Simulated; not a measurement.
# Static equation of state of antifluorite-type Li2O, size series (96 atoms)

The cell holds 96 atoms: 32 O and 64 Li. Its edges and angles: a = 9.372 Å, b = 9.372 Å, c = 9.372 Å, α = 90.0°, β = 90.0°, γ = 90.0°. It derives from Li2O (antifluorite-type), repeated 2×2×2. The starting structure: Antifluorite-type Li2O (a = 4.61 Å), 2 x 2 x 2 conventional cells; every coordinate displaced by a Gaussian of 0.03 Å.

Calculated with an electronic-structure code: Kohn-Sham DFT, revPBE, PAW (set soft_2), plane waves; cutoff 420 eV, Γ point, fixed occupations. Cell and atoms were relaxed first, to V0 = 8.5737 Å³ an atom at a residual P0 = 0.023 GPa. The cell was then scaled evenly, and the atoms were relaxed at each volume.

| volume (Å³/atom) | pressure (GPa) |
| --- | --- |
| 7.7164 | 9.441 |
| 8.0593 | ? |
| 8.3165 | 2.387 |
| 8.8309 | -2.012 |
| 9.0881 | -3.778 |

Task: Fit the third-order Birch–Murnaghan equation to the rows given and interpolate to the withheld row.

**Working.**

Take the Eulerian strain f = ½[(V0/V)^(2/3) − 1] and the normalised pressure F = (P − P0) / [3f(1 + 2f)^(5/2)]. The third-order Birch–Murnaghan equation is then the line F = B0 + (3/2)B0(B′ − 4) f, so u = f and v = F.

```
      u = f  v = F (GPa)
  0.0363830      72.3832
  0.0102570      73.0120
-0.00975606      73.0452
 -0.0190502      73.3040
```

With n = 4: mean u = 0.00445843, mean v = 72.9361, Σ(u − ū)² = 0.0018075, Σ(u − ū)(v − v̄) = -0.027413. Slope b = -0.027413 / 0.0018075 = -15.166; intercept a = v̄ − b ū = 73.004.

So B0 = a = 73.0 GPa and B′ = 4 + 2b/(3a) = 3.86. At the withheld volume f = 0.02106, F = a + b f = 72.68 GPa, and P = P0 + 3f(1 + 2f)^(5/2) F.

Prediction at 8.0593: 5.114 GPa. The run gave 5.126 GPa, so the fit is low by 0.012 GPa (0.24 % of the value).

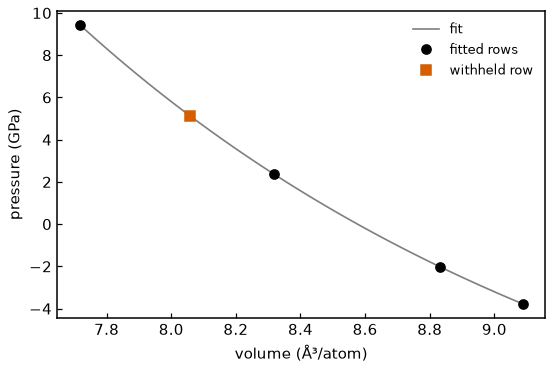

The fit, the rows that it rests on and the withheld row.

B′ = 3.9 lies in the range of 3 to 6 that is common for dense crystals. Among the rows given, the largest miss of the fit is at 7.7164, by 0.0089 GPa (0.068 % of the range of the table).

Limits: Static cells at zero temperature; the cell shape is held. The program notes that the SCF threshold of these relaxations is loose for the stress. Only the Γ point is sampled, in a cell whose shortest periodic width is 9 Å.

Wall times in the study that this comes from, which may hold more runs than are used here (revPBE, Li2O, 96 atoms, k-mesh 1×1×1, cutoff 420 eV), all on 4 threads of Arm Neoverse V1, shared host:

| run | runs | wall time |
| --- | --- | --- |
| SCF and DOS | 1 | 9.8 s |
| relaxation of atoms | 5 | 12 to 13 s each |

[Logs are printed without paths, hosts, clocks, repeated set-up lines and the standing remarks that a program may print on its own settings, such as how far it seeks lower states.]

[Hosts, paths, dates, database ids (printed as entryN), source tags and the programs' standing remarks are cut or masked in the printed files.]
